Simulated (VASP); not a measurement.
Below: the electronic bands of InSb(110).

Level of theory: PBE; plane waves and PAW (In, Sb), in VASP 6.6.1. Run with PAW datasets (In, Sb), PAW release PBE 64, 5×4×1 k-mesh, ENCUT 320 eV, ISMEAR 0, SIGMA 0.03 eV. Semilocal band edges put the valence top too high and the gap too small. Spin-orbit coupling, left out here, would raise the valence top further.

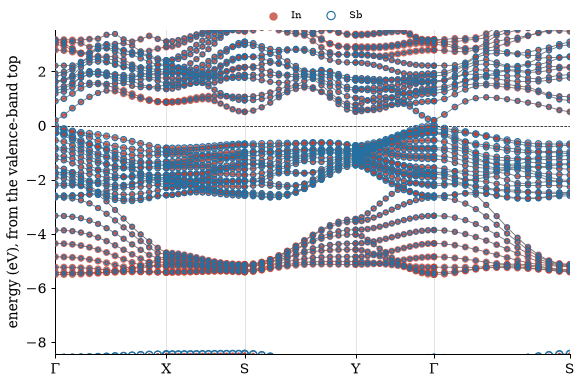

Electronic bands along the path; dots are coloured as in the legend, and their area grows with the weight.

Q: What are the main numbers here, and why do they look so?

The 72 valence electrons fill 36 bands exactly, which allows a gap. On this path the gap is direct, 0.19 eV, with the valence top at Γ and the conduction bottom at Γ.

Measured cost of this study's runs, whether or not they are used above (VASP, PBE, InSb), all on 4 MPI ranks of Intel Xeon 6975P-C (Granite Rapids), shared host:

| run | atoms | k-mesh | cutoff | runs | wall time |
| --- | --- | --- | --- | --- | --- |
| cell relaxation | 2 | 5×5×5 | 350 eV | 2 | 3.4 to 6.4 s each |
| SCF | 2 | 11×11×11 | 320 eV | 1 | 3.6 s |
| relaxation of atoms | 18 | 5×4×1 | 320 eV | 1 | 6.6 min |
| SCF and bands | 18 | 5×4×1 | 320 eV | 1 | 3.5 min |

[Hosts, paths, dates, database ids (printed as entryN), source tags and the programs' standing remarks are cut or masked in the printed files.]

[Runs that stopped without an error message from VASP are left out.]

[In band tables of VASP the shares of atoms and orbitals are scaled to a sum of 1 inside the atoms' spheres.]
